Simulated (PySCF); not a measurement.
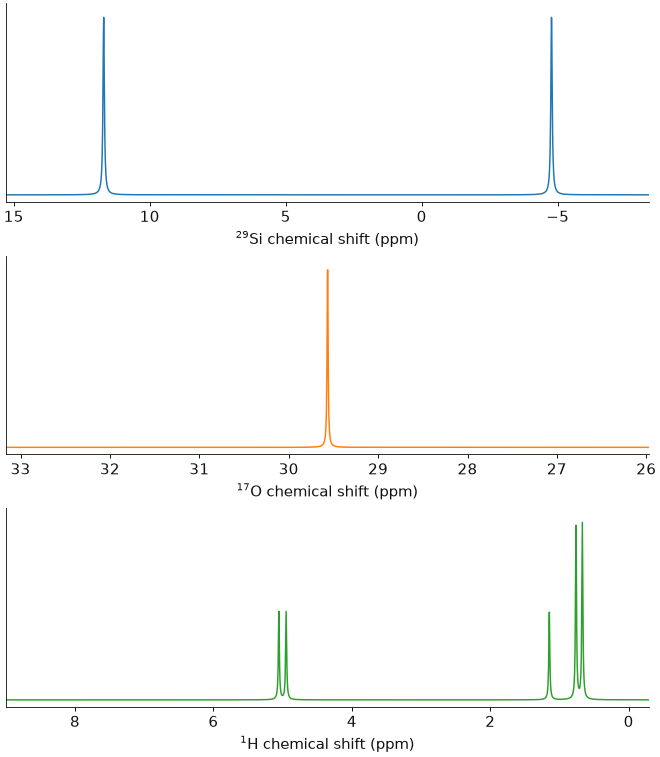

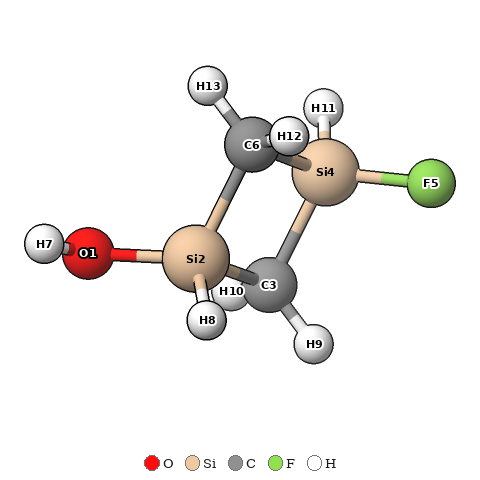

Spectrum and numbered structure of C₂H₇FOSi₂, SMILES O[Si@H]1C[Si@H](F)C1. GIAO shifts, WP04/pcSseg-1 in PySCF, at a PBE0-D3(BJ)/def2-SVP geometry (no frequency check), against TMS for ²⁹Si, H₂O for ¹⁷O and TMS for ¹H computed at the same level (¹⁷O: a single water molecule, while the usual scale starts at liquid water and gives values some tens of ppm lower). Gas phase, fully decoupled, line heights follow the number of nuclei, widths are arbitrary (no quadrupolar broadening); values of one conformer, averaged over nuclei that symmetry, rotation about single bonds or ring flips exchange, these motions taken as fast; other conformers aren't averaged in. Protons on N, O or S are those of the isolated molecule, without hydrogen bonds to neighbours or exchange.

**Which atoms give which ²⁹Si line?**

```tsv
δ (ppm)	nuclei	atoms
11.7	1	Si4
−4.8	1	Si2
```

**Where does the ¹⁷O line lie?**

At 29.6 ppm (O1).

**Assign the ¹H signals to the numbered atoms.**

```csv
δ (ppm),nuclei,atoms
5.05,1,H11
4.95,1,H8
1.15,1,H7
0.76,2,"H9, H12"
0.67,2,"H10, H13"
```

Cost: the WP04/pcSseg-1 NMR shielding run behind this (13 atoms in its input) took 12 s of wall time on one thread of Arm Neoverse V1, with a peak memory of 0.81 GiB. The host was shared, so the time is rough.
